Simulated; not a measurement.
## Electronic structure of AlBClH5O2 in real space

Input

```
crystal:
  periodic: [false, false, false]
  atoms:
    - { symbol: B, position_ang: [0.0, 0.0, 0.0] }
    - { symbol: H, position_ang: [0.0, 0.0, 1.54] }
    - { symbol: O, position_ang: [1.2211, 0.0, -0.705] }
    - { symbol: H, position_ang: [1.5209, -0.9519, -0.8599] }
    - { symbol: Cl, position_ang: [-1.6108, 0.0, -0.93] }
    - { symbol: O, position_ang: [-0.2139, 1.6086, 0.5392] }
    - { symbol: Al, position_ang: [-1.7146, 2.5509, 0.3706] }
    - { symbol: H, position_ang: [-2.9671, 1.9092, -0.3024] }
    - { symbol: H, position_ang: [-1.7772, 4.0185, 0.8959] }
    - { symbol: H, position_ang: [-0.1135, 0.8538, 1.537] }
basis:
  gaussian: { orbitals: def2-SVP }
hamiltonian:
  xc: r2scan
  dispersion: d4
relax:
  f_tol: 0.15
  max_steps: 25
  restrain:
    - { distance: [0, 5], at: 2.61, k: 30.0 }
    - { distance: [9, 1], at: 1.86, k: 30.0 }
    - { distance: [0, 1], at: 1.19, k: 30.0 }
    - { distance: [9, 5], at: 1.01, k: 30.0 }
output:
  orbitals: {}
```

Launched as:

```sh
dft run input.yaml --threads 4 --pin off --max-ram 5120MiB --backend cpu --events-out ev --progress --plain --runs-dir out
```

The fields are those of the run's last geometry, not of the input's.

Not at a stationary point (largest force 1.1 eV/Å).

These are results of RKS r2SCAN-D4/def2-SVP, not measurements.

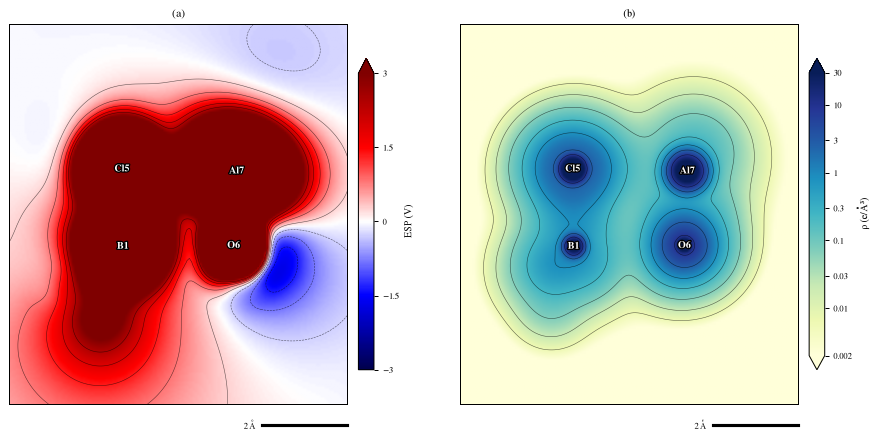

Figure 1. (a) electrostatic potential; (b) total electron density on the plane of atoms Cl5, Al7 and O6.

What does the map show?

Answer.
- The plane passes through B, Cl, O and Al nuclei.
- Al–O (1.75 Å): ρ at the midpoint is about 0.77 e/Å³.
- B–Cl (1.82 Å): the density is about 1.2 e/Å³ at the midpoint.
- Al–Cl (2.69 Å): ρ at the midpoint is about 0.21 e/Å³, with its minimum of 0.13 e/Å³ about 1.0 Å from Al.
- In this plane, outside the dense part of the molecule, the potential is most negative (−1.7 V) near O6.

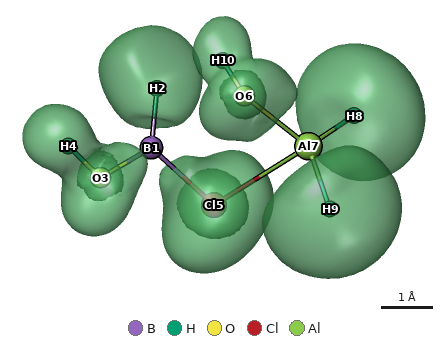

Figure 2. Isosurface of the ELF at 0.75 (green), seen across its widest extent. Core shells and regions of very low density are left out.

What do the ELF domains correspond to?

Answer. The surface consists of three regions around hydrogen nuclei, one region on Cl in which the atom's valence shell and bonds are merged and two joined regions spread over several atoms (H, O), in which their bonds and any lone pairs are merged.


B–O (1.33 Å): the ELF peaks at about 0.90 between the atoms; a polar covalent bond. Al–O (1.75 Å): the ELF peaks at about 0.90 in the valence shell of O, 0.6 Å from its nucleus, and is about 0.45 at the midpoint.

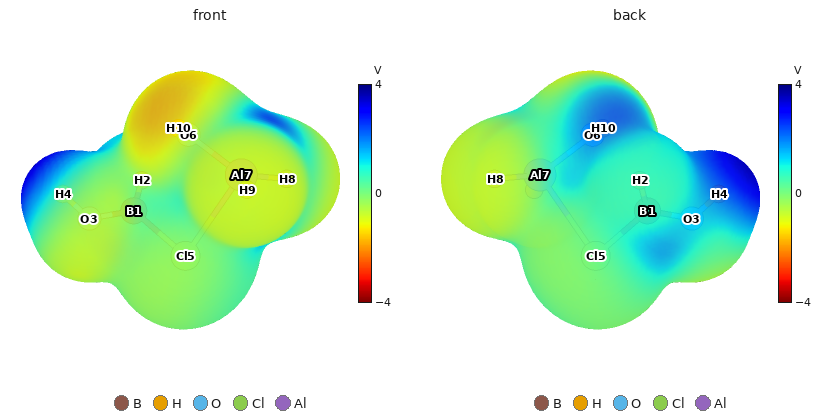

Figure 3. The electrostatic potential painted on the density surface at 0.002 e/bohr³, seen from the front and from behind; red is negative and blue positive.

Where is the surface potential most negative and most positive?

Answer. The most negative region (about −1.7 V) lies over O6, the most positive (about +3.4 V) over H4. O6 is a likely acceptor of a hydrogen bond.

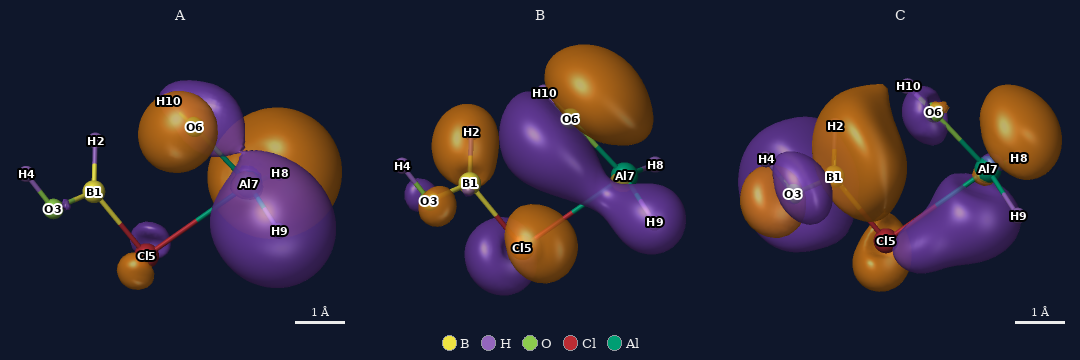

Figure 4. Three frontier orbitals at ±0.08 Å⁻³ᐟ² (orange and purple are the two phases), in no order.

Which picture is the HOMO−1, the HOMO and the LUMO?

Answer. B is the HOMO−1 (−7.45 eV). Its weight (Hirshfeld) is mainly on O6 (about 70 %) and Cl5 (about 10 %); largely a lone pair of O6. A is the HOMO (−6.85 eV). It lies mainly on H8 (about 30 %), Al7 (about 30 %), H9 (about 20 %) and O6 (about 15 %). C is the LUMO (−1.29 eV). It lies mainly on B1 (about 45 %), O3 (about 15 %), Al7 (about 15 %) and Cl5 (about 10 %).

What is the HOMO–LUMO gap?

Answer. 5.56 eV between the orbital energies.

Time and hardware: the r2SCAN-D4/def2-SVP relaxation behind this (10 atoms in its input) took 40 s of wall time on 4 threads of Arm Neoverse V2, with a peak memory of 0.18 GiB. The host was shared with other jobs. The program was a development build.
